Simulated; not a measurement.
# Nb3H2: one candidate structure

Where does Nb3H2 go from the start given, corundum type (R-3c, No. 167)?

Method: DFT PBE, scalar-relativistic, plane waves, PAW.

### Step 1. Starting point

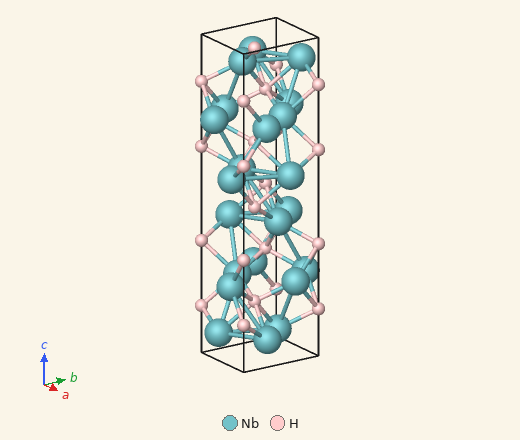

Start, viewed slightly off an axis; niobium teal, hydrogen pink. The cell drawn here is the conventional one.

As a file:

```
Nb H
1.0
     2.68181    1.54834    4.88130
    -2.68181    1.54834    4.88130
     0.00000   -3.09669    4.88130
Nb H
6 4
Direct
  0.05625 0.44375 0.75000
  0.75000 0.05625 0.44375
  0.44375 0.75000 0.05625
  0.94375 0.55625 0.25000
  0.25000 0.94375 0.55625
  0.55625 0.25000 0.94375
  0.85218 0.85218 0.85218
  0.64782 0.64782 0.64782
  0.14782 0.14782 0.14782
  0.35218 0.35218 0.35218
```

### Step 2. A first look at the start

File input.yaml:

```yaml
crystal:
  lattice:
    - [2.6818108738, 1.5483442299, 4.8812985195]
    - [-2.6818108738, 1.5483442299, 4.8812985195]
    - [0.0, -3.0966884599, 4.8812985195]
  atoms:
    - { symbol: Nb, position: [0.05625, 0.44375, 0.75] }
    - { symbol: Nb, position: [0.75, 0.05625, 0.44375] }
    - { symbol: Nb, position: [0.44375, 0.75, 0.05625] }
    - { symbol: Nb, position: [0.94375, 0.55625, 0.25] }
    - { symbol: Nb, position: [0.25, 0.94375, 0.55625] }
    - { symbol: Nb, position: [0.55625, 0.25, 0.94375] }
    - { symbol: H, position: [0.85218, 0.85218, 0.85218] }
    - { symbol: H, position: [0.64782, 0.64782, 0.64782] }
    - { symbol: H, position: [0.14782, 0.14782, 0.14782] }
    - { symbol: H, position: [0.35218, 0.35218, 0.35218] }
basis:
  ecutwfc: 420
kpoints:
  mp_grid: { grid: [6, 6, 6] }
hamiltonian:
  xc: pbe
scf:
  occupations: { method: gaussian, width: 0.1 }
  lower_state_search: "off"
output:
  forces: true
  stress: true
  eigenvalues: true
```

The run is started by

```bash
$ dft run input.yaml --threads 1 --pin off --max-ram 2560MiB --backend cpu --events-out ev --progress --plain --runs-dir out
```

Log, shortened:

```text
Warning: RAYON_NUM_THREADS=1 ignored (pool sized by the plan → 1); use --threads N
[...]
Pseudopotentials: kind: paw
Pseudopotential: Nb, paw, valence charge 13, recommended cutoff 420 eV (normal), Nb.paw
Pseudopotential: H, paw, valence charge 1, recommended cutoff 420 eV (normal), H.paw
Functional definition: PBE
[...]
Crystal: 10 atoms, lattice volume = 121.614 Å³
Basis set: ecut = 420 eV, 2363 PW (Γ), exchange–correlation on 80×80×80 points (8 copies of the dense FFT grid, shifted against one another)
Bands: 51, of which v1, the nominal top of the filled ones, is band 41 counted from 1 (40 counted from 0)
Symmetry: 12 space group operations
Space group: R-3c (ITA 167), of the structure as read, at distance tolerance 5.0e-5 Å
[...]
Entropy (-TS):   -0.046177 eV (-4.618 meV/atom)
Fermi energy:    16.471663 eV
[...]
--- Forces (eV/Å), atoms counted from 1 ---
  atom   1  Nb     0.20301582     0.00000000     0.00000000
  atom   2  Nb    -0.10150791     0.17581685     0.00000000
  atom   3  Nb    -0.10150791    -0.17581685    -0.00000000
  atom   4  Nb    -0.20301582    -0.00000000     0.00000000
  atom   5  Nb     0.10150791    -0.17581685    -0.00000000
  atom   6  Nb     0.10150791     0.17581685     0.00000000
  atom   7  H     -0.00000000     0.00000000    -0.40240244
  atom   8  H     -0.00000000    -0.00000000     0.40240244
[...]
--- Stress (GPa, compression-positive) ---
       -3.953796       0.000000       0.000000
        0.000000      -3.953796      -0.000000
        0.000000      -0.000000       6.174486
  P = ⅓ Tr σ = -0.5777 GPa (-5.777 kbar)
--- Band table (eV; the first three rows and the last of 32) ---
[...]
```

It took 9.9 s on 1 thread of Intel Xeon Platinum 8375C at 2.90GHz (Ice Lake), shared host; peak memory 0.5 GiB.

The probe gives pressure -0.6 GPa, largest force 0.40 eV/Å, gap on this mesh none (metal). Stress or forces are large, so a loose relaxation on a coarse mesh comes first.

(Part 1 of 3 ends here.)
